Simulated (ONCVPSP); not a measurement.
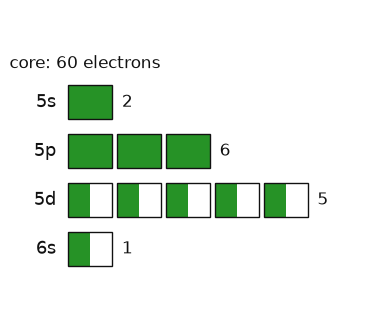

**Figure 1.** The valence shells of the reference configuration: a box for each of the 2l + 1 orbitals, shaded by the share of the shell that is filled, with the electron count at the right.

## W: pseudopotential generation

System: tungsten (W, Z = 74), core [Kr] 4d10 4f14, reference valence 5s2 5p6 5d5 6s1, valence charge 14.
Method: ONCV potential, revPBE, scalar-relativistic, made with ONCVPSP 4.0.1.

**Input file**
```
# ATOM AND REFERENCE CONFIGURATION
# atsym  z   nc   nv     iexc    psfile
  W 74.00   10    4  -102130      upf
#
#   n    l    f
    1    0    2.00
    2    0    2.00
    2    1    6.00
    3    0    2.00
    3    1    6.00
    3    2   10.00
    4    0    2.00
    4    1    6.00
    4    2   10.00
    4    3   14.00
    5    0    2.00
    5    1    6.00
    5    2    5.00
    6    0    1.00
#
# PSEUDOPOTENTIAL AND OPTIMIZATION
# lmax
    2
#
#   l,   rc,      ep,       ncon, nbas, qcut
    0    1.35    0.00    3    7   10.50
    1    2.10    0.00    4    7    5.50
    2    1.95    0.00    4    7    5.40
#
# LOCAL POTENTIAL
# lloc, lpopt,  rc(5),   dvloc0
    4    5    1.15    2.00
#
# VANDERBILT-KLEINMAN-BYLANDER PROJECTORs
# l, nproj, debl
    0    2    0.80
    1    2    1.60
    2    2    2.20
#
# MODEL CORE CHARGE
# icmod, fcfact, rcfact
    0    0.00    0.00
#
# LOG DERIVATIVE ANALYSIS
# epsh1, epsh2, depsh
   -4.00    5.00    0.02
#
# OUTPUT GRID
# rlmax, drl
    6.00    0.01
#
# TEST CONFIGURATIONS
# ncnf
    4
# nvcnf
#   n    l    f
    4
    5    0    2.00
    5    1    6.00
    5    2    4.00
    6    0    2.00
#
    4
    5    0    2.00
    5    1    6.00
    5    2    4.00
    6    0    1.00
#
    4
    5    0    2.00
    5    1    6.00
    5    2    4.00
    6    0    0.00
#
    5
    5    0    2.00
    5    1    6.00
    5    2    3.00
    6    0    2.00
    6    1    1.00
#
```

Hardware: 1 CPU thread, shared host.

Command:
```bash
oncvpsp.x < W.dat > W.out
```

**Log (extracts)**
```
ONCVPSP  (Optimized Norm-Conservinng Vanderbilt PSeudopotential)
scalar-relativistic version 4.0.1

#   n    l    f        energy (Ha)
    1    0    2.00    -2.5540096E+03
    2    0    2.00    -4.4075217E+02
    2    1    6.00    -3.8538535E+02
    3    0    2.00    -1.0145354E+02
    3    1    6.00    -8.5060775E+01
    3    2   10.00    -6.6227462E+01
    4    0    2.00    -2.0873401E+01
    4    1    6.00    -1.5497692E+01
    4    2   10.00    -8.6885839E+00
    4    3   14.00    -1.1457483E+00
    5    0    2.00    -2.8326180E+00
    5    1    6.00    -1.5198536E+00
    5    2    5.00    -1.1973197E-01
    6    0    1.00    -1.8631823E-01

Reference configufation results
  iterations    33
  all-electron total energy (Ha)   -1.61428075D+04

Begin loop to  construct optimized pseudo wave functions
and semi-local pseudopoentials for all angular momenta

Calculating optimized projector #   1

 for l=   0

    Fraction of norm inside rc  0.807156
    Optimizing pswf for qcut=  10.50 a_B^-1,  ecut=  55.17 Ha
    Residual kinetic energy error=  1.63D-07 Ha
 ERROR pspot:  first pseudo wave function has node,          program will stop
 ERROR pspot: try changing psp parameters for this l
```

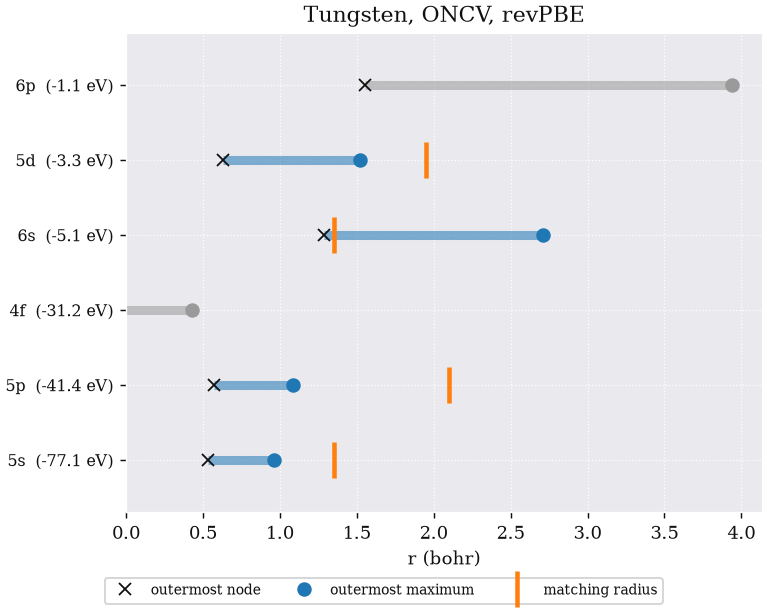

**Figure 2.** Outer shells of the all-electron reference atom: each bar runs from the outermost node (or the nucleus) to the outermost maximum of u(r); the tick is the radius chosen for the pseudo-wave. Shells without a tick have no pseudo-wave of their own. Levels, nodes and maxima are from ld1.x, scalar-relativistic.

- Radii against the shells: 5s: 1.35 bohr, outside the maximum; 5p: 2.10 bohr, outside the maximum; 6s: 1.35 bohr, between node and maximum; 5d: 1.95 bohr, outside the maximum.

**What the run reported**

```tsv
quantity	value
outcome	ended with an error
```

**What went wrong**

The generator stopped with the message “ERROR pspot: first pseudo wave function has node, program will stop”. In words: the optimised pseudo-wave of the first projector has a node, so the radial equation cannot be inverted for a potential. It was at work on the s channel when it stopped.

Time and hardware: the ONCVPSP run behind this lasted 0.23 s of wall time on one thread (processor not recorded).
